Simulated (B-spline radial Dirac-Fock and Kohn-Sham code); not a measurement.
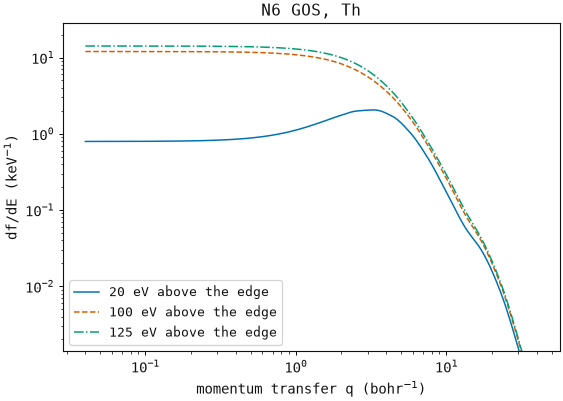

The generalised oscillator strength of one subshell against momentum transfer, at the energies in the key. System: neutral Th, N6 (4f5/2) edge at 342.4 eV. Method: first Born approximation, a Dirac–Hartree–Slater potential with a Latter tail, continuum alone (no white lines) (computed with a B-spline radial atomic code).

At 125 eV above the edge the optical limit (small q) is 14.2 keV⁻¹; the strength is flat at small q (the dipole region) and has dropped to half near q ≈ 2.9 bohr⁻¹. At 20 eV above the edge the optical limit is 0.793 keV⁻¹.
